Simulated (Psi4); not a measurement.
## Run report: P2H4, single-point calculation

The run: single-point calculation of P2H4, SMILES PP. Method and program: B3LYP/cc-pVQZ, RKS (Psi4 1.11).

The geometry comes from this level: PBE0-D4/def2-TZVP.

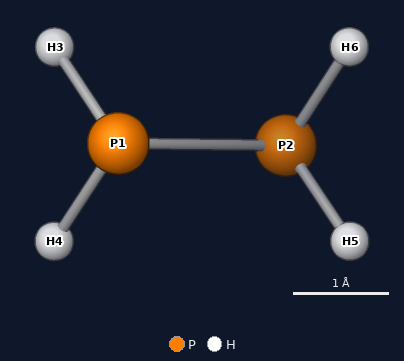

The input geometry (ball-and-stick view, seen on its broad side; atoms are numbered from 1 in the order of the input). Bond lengths as drawn: H–P 1.42 Å and P–P 2.23 Å.

The input (calc.dat):
```
memory 1600 MB

molecule {
  0 1
  P      0.68993901    -1.98194476    -0.15552446
  P     -0.69012798     1.98251168     0.14758761
  H     -0.93919388    -2.87540727     1.78579119
  H     -1.08111232    -2.63219952    -2.06906113
  H      0.95015430     2.88107645    -1.78182276
  H      1.07034088     2.62596342     2.07302956
  units au
  symmetry c1
}

set basis cc-pVQZ
set puream true
set scf_type df
set dft_radial_points 99
set dft_spherical_points 590

e_tot, wfn = energy("b3lyp", return_wfn=True)
```

Command:
```bash
psi4 -n 1 calc.dat calc.out
```

Output:
```
Psi4 1.11 release

   => Loading Basis Set <=

    Name: CC-PVQZ
    Role: ORBITAL
    Keyword: BASIS

         ---------------------------------------------------------
                                   SCF
                              RKS Reference
                        1 Threads,   1525 MiB Core
         ---------------------------------------------------------

  ==> Geometry <==

    Molecular point group: c1
    Full point group: C1

    Geometry (in Bohr), charge = 0, multiplicity = 1:

       Center              X                  Y                   Z               Mass
    ------------   -----------------  -----------------  -----------------  -----------------
         P            0.690024835310    -1.982202240930    -0.151919740760    30.973761998420
         P           -0.690042154690     1.982254199070     0.151192329240    30.973761998420
         H           -0.939108054690    -2.875664750930     1.789395909240     1.007825032230
         H           -1.081026494690    -2.632457000930    -2.065456410760     1.007825032230
         H            0.950240125310     2.880818969070    -1.778218040760     1.007825032230
         H            1.070426705310     2.625705939070     2.076634279240     1.007825032230

  Running in c1 symmetry.

  Rotational constants: A =      2.15258  B =      0.19476  C =      0.19342 [cm^-1]
  Rotational constants: A =  64532.86852  B =   5838.88252  C =   5798.62069 [MHz]
  Nuclear repulsion =   88.619053925091251

  Charge       = 0
  Multiplicity = 1
  Electrons    = 34
  Nalpha       = 17
  Nbeta        = 17

  ==> Algorithm <==

  SCF Algorithm Type is DF.
  DIIS enabled.
  MOM disabled.
  Fractional occupation disabled.
  Guess Type is SAD.
  Energy threshold   = 1.00e-06
  Density threshold  = 1.00e-06
  Integral threshold = 1.00e-12

  ==> Primary Basis <==

  Basis Set: CC-PVQZ
    Blend: CC-PVQZ
    Number of shells: 74
    Number of basis functions: 238
    Number of Cartesian functions: 288
    Spherical Harmonics?: true
    Max angular momentum: 4

  ==> DFT Potential <==

   => LibXC <=

    Version 7.1.2

   => Composite Functional: B3LYP <=

    B3LYP Hyb-GGA Exchange-Correlation Functional

    Deriv               =              1
    GGA                 =           TRUE
    Meta                =          FALSE

    Exchange Hybrid     =           TRUE
    MP2 Hybrid          =          FALSE

   => Exchange Functionals <=

    0.0800   Slater exchange
    0.7200         Becke 88

   => Exact (HF) Exchange <=

    0.2000               HF

   => Correlation Functionals <=

    0.1900   Vosko, Wilk & Nusair (VWN5_RPA)
    0.8100   Lee, Yang & Parr

   => LibXC Density Thresholds  <==

    XC_HYB_GGA_XC_B3LYP:  1.00E-15

   => Molecular Quadrature <=

    Radial Scheme          =       TREUTLER
    Pruning Scheme         =           NONE
    Nuclear Scheme         =       TREUTLER

    Blocking Scheme        =         OCTREE
    BS radius alpha        =              1
    Pruning alpha          =              1
    Radial Points          =             99
    Spherical Points       =            590
    Total Points           =         334868
    Total Blocks           =           2432
    Max Points             =            256
    Max Functions          =            238
    Weights Tolerance      =       1.00E-15

   => Loading Basis Set <=

    Name: (CC-PVQZ AUX)
    Role: JKFIT
    Keyword: DF_BASIS_SCF

  ==> Integral Setup <==

  DFHelper Memory: AOs need 0.223 GiB; user supplied 0.223 GiB.
  SCF_SUBTYPE=INCORE selected. In-core MEM_DF algorithm will be used.
  Using in-core AOs.

  ==> MemDFJK: Density-Fitted J/K Matrices <==

    J tasked:                   Yes
    K tasked:                   Yes
    wK tasked:                   No
    Memory [MiB]:               227
    Algorithm:                 Core
    Schwarz Cutoff:           1E-12
    Mask sparsity (%):       2.2209
    Fitting Condition:        1E-10

   => Auxiliary Basis Set <=

  Basis Set: (CC-PVQZ AUX)
    Blend: CC-PVQZ-JKFIT
    Number of shells: 132
    Number of basis functions: 500
    Number of Cartesian functions: 646
    Spherical Harmonics?: true
    Max angular momentum: 5

  Cached 50.0% of DFT collocation blocks in 0.894 [GiB].

  Minimum eigenvalue in the overlap matrix is 2.1074209204E-04.
  Reciprocal condition number of the overlap matrix is 3.0783604196E-05.
    Using symmetric orthogonalization.

  ==> Pre-Iterations <==

  SCF Guess: Superposition of Atomic Densities via on-the-fly atomic UHF (no occupation information).

   -------------------------
    Irrep   Nso     Nmo
   -------------------------
     A        238     238
   -------------------------
    Total     238     238
   -------------------------

  ==> Iterations <==

                           Total Energy        Delta E     RMS |[F,P]|

   @DF-RKS iter SAD:  -684.85356431985861   -6.84854e+02   0.00000e+00
   @DF-RKS iter   1:  -685.09666274464087   -2.43098e-01   1.72555e-03 DIIS/ADIIS
   @DF-RKS iter   2:  -685.11734738285156   -2.06846e-02   1.40080e-03 DIIS/ADIIS
   @DF-RKS iter   3:  -685.17722985465832   -5.98825e-02   1.99962e-04 DIIS/ADIIS
   @DF-RKS iter   4:  -685.17871758784395   -1.48773e-03   2.37792e-05 DIIS
   @DF-RKS iter   5:  -685.17873683244397   -1.92446e-05   4.62134e-06 DIIS
   @DF-RKS iter   6:  -685.17873764565400   -8.13210e-07   8.24971e-07 DIIS
  Energy and wave function converged.

  ==> Post-Iterations <==

   Electrons on quadrature grid:
      Ntotal   =   33.9999998666 ; deviation = -1.334e-07

    Orbital Energies [Eh]
    ---------------------

    Doubly Occupied:

       1A    -77.105224     2A    -77.105216     3A     -6.563721
       4A     -6.563654     5A     -4.726432     6A     -4.726213
       7A     -4.726186     8A     -4.726172     9A     -4.722549
      10A     -4.722500    11A     -0.688175    12A     -0.589518
      13A     -0.415197    14A     -0.368897    15A     -0.345499
      16A     -0.330866    17A     -0.246630

    Virtual:

      18A     -0.018561    19A     -0.004550    20A      0.004374
      21A      0.017900    22A      0.048536    23A      0.109548
      24A      0.117539    25A      0.134283    26A      0.142945
      27A      0.151861    28A      0.161873    29A      0.167643
      30A      0.181216    31A      0.200522    32A      0.238182
      33A      0.238979    34A      0.265378    35A      0.279998
      36A      0.323214    37A      0.360465    38A      0.388979
      39A      0.394443    40A      0.404002    41A      0.429171
      42A      0.455617    43A      0.470500    44A      0.550065
      45A      0.562752    46A      0.641916    47A      0.649087
      48A      0.649246    49A      0.677261    50A      0.689952
      51A      0.712944    52A      0.733837    53A      0.746390
      54A      0.773694    55A      0.780420    56A      0.786912
      57A      0.829018    58A      0.840448    59A      0.864900
      60A      0.865712    61A      0.935482    62A      0.951122
      63A      0.955251    64A      1.000332    65A      1.012533
      66A      1.014832    67A      1.029152    68A      1.043570
      69A      1.045036    70A      1.069485    71A      1.079561
      72A      1.092042    73A      1.138021    74A      1.158531
      75A      1.171874    76A      1.190892    77A      1.218685
      78A      1.223533    79A      1.258643    80A      1.277561
      81A      1.431012    82A      1.450435    83A      1.453842
      84A      1.467458    85A      1.495728    86A      1.497911
      87A      1.612957    88A      1.626899    89A      1.670030
      90A      1.707403    91A      1.843114    92A      1.936324
      93A      1.965576    94A      1.971058    95A      2.015022
      96A      2.018091    97A      2.024581    98A      2.094591
      99A      2.119449   100A      2.127955   101A      2.186233
     102A      2.213401   103A      2.220836   104A      2.248004
     105A      2.281015   106A      2.292997   107A      2.304182
     108A      2.330926   109A      2.369185   110A      2.377864
     111A      2.403925   112A      2.419556   113A      2.442751
     114A      2.495993   115A      2.503794   116A      2.531628
     117A      2.552087   118A      2.574376   119A      2.590191
     120A      2.614644   121A      2.622634   122A      2.623968
     123A      2.626668   124A      2.631259   125A      2.663915
     126A      2.718372   127A      2.727982   128A      2.735482
     129A      2.754547   130A      2.770216   131A      2.827798
     132A      2.840663   133A      2.852093   134A      2.856187
     135A      2.872461   136A      2.881868   137A      2.925018
     138A      2.941560   139A      2.953060   140A      2.999009
     141A      2.999557   142A      3.049796   143A      3.118879
     144A      3.130630   145A      3.194529   146A      3.235535
     147A      3.256483   148A      3.463994   149A      3.529489
     150A      3.538667   151A      3.540808   152A      3.546896
     153A      3.558132   154A      3.572389   155A      3.574816
     156A      3.603765   157A      3.646308   158A      3.655410
     159A      3.715955   160A      3.804123   161A      3.818729
     162A      3.843011   163A      3.906947   164A      3.924870
     165A      4.003437   166A      4.245579   167A      5.690052
     168A      5.774515   169A      5.778291   170A      5.799933
     171A      5.804705   172A      5.810109   173A      5.841621
     174A      5.852846   175A      5.862309   176A      5.925047
     177A      5.950573   178A      6.007293   179A      6.011129
     180A      6.090601   181A      6.121612   182A      6.203719
     183A      6.226305   184A      6.327825   185A      6.348762
     186A      6.366320   187A      6.389848   188A      6.438303
     189A      6.472112   190A      6.479848   191A      6.487731
     192A      6.543873   193A      6.716674   194A      6.720914
     195A      6.802524   196A      6.820264   197A      6.830073
     198A      6.832220   199A      6.857588   200A      6.872638
     201A      7.554219   202A      7.554985   203A      7.560534
     204A      7.575543   205A      7.859016   206A      7.864080
     207A      7.866129   208A      7.889978   209A      7.890402
     210A      7.941160   211A      7.953056   212A      7.954849
     213A      7.992896   214A      8.004260   215A      8.073293
     216A      8.114222   217A      8.146768   218A      8.174205
     219A      8.199658   220A      8.211035   221A      8.522293
     222A      8.544998   223A      8.585753   224A      8.599802
     225A      8.616863   226A      8.629046   227A      8.704482
     228A      8.717119   229A      8.989015   230A      9.011249
     231A      9.025629   232A      9.047946   233A      9.524348
     234A      9.661382   235A     10.245538   236A     10.275667
     237A     14.686634   238A     15.800633

    Final Occupation by Irrep:
              A
    DOCC [    17 ]
    NA   [    17 ]
    NB   [    17 ]

  @DF-RKS Final Energy:  -685.17873764565400

   => Energetics <=

    Nuclear Repulsion Energy =             88.6190539250912508
    One-Electron Energy =               -1122.7413661491843868
    Two-Electron Energy =                 387.5813735093316268
    DFT Exchange-Correlation Energy =     -38.6377989308924441
    Empirical Dispersion Energy =           0.0000000000000000
    VV10 Nonlocal Energy =                  0.0000000000000000
    Total Energy =                       -685.1787376456539960

Computation Completed

Properties will be evaluated at   0.000000,   0.000000,   0.000000 [a0]

Properties computed using the SCF density matrix

 Multipole Moments:

 ------------------------------------------------------------------------------------
     Multipole            Electronic (a.u.)      Nuclear  (a.u.)        Total (a.u.)
 ------------------------------------------------------------------------------------

 L = 1.  Multiply by 2.5417464519 to convert [e a0] to [Debye]
 Dipole X            :         -0.0002039            0.0002725            0.0000685
 Dipole Y            :          0.0007707           -0.0008175           -0.0000467
 Dipole Z            :         -0.0102822            0.0114446            0.0011624
 Magnitude           :                                                    0.0011653

 ------------------------------------------------------------------------------------

	total time  =         29 seconds =       0.48 minutes

    Psi4 run time: 0:00:29.14
```

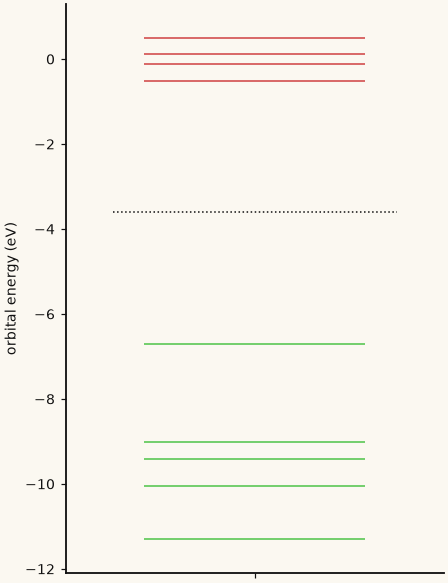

Orbital energies near the frontier; the dotted line parts filled from empty levels, and levels within 0.02 eV of each other stand side by side. Highest filled −6.71 eV, lowest empty −0.51 eV, 6.20 eV apart.

Summary:

| quantity | value |
| --- | --- |
| outcome | converged |
| total energy | −685.178738 hartree |
| basis functions | 238 |
| HOMO | −6.71 eV |
| LUMO | −0.51 eV |
| dipole moment | 0.00 D |
| hardware | 1 thread of Intel Xeon @ 2.50GHz (Skylake/Cascade Lake), 16 GiB of memory available, shared host |
| wall time | 31 s |
| peak memory | 1.4 GiB |
